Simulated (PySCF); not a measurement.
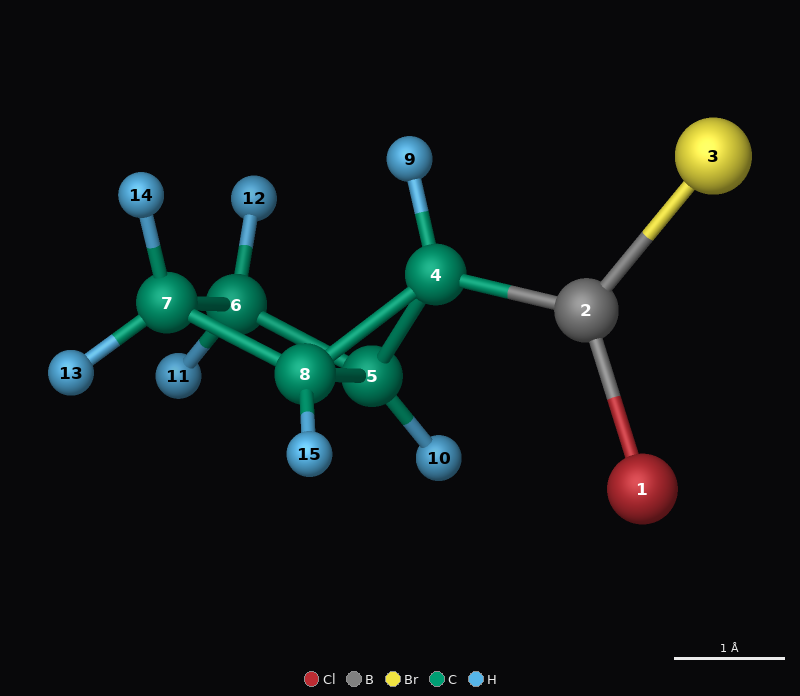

Atoms carry their numbers in the input. The geometry was computed by an optimisation with GFN2-xTB. No frequency run is at hand to confirm it as a minimum.

> What is the geometry at B2?

B2 has 3 neighbours (Cl1 at 1.73, Br3 at 1.89, C4 at 1.54 Å); the arrangement is trigonal planar.

> What is the dihedral angle C5–C6–C7–C8?

0° in size, that is syn (eclipsed).

The TDDFT PBE0/def2-SVPD run behind this (15 atoms in its input) took 2.1 min of wall time on one thread of Intel Xeon at 2.5 GHz, with a peak memory of 1.1 GiB. The host was shared, so the time is rough.
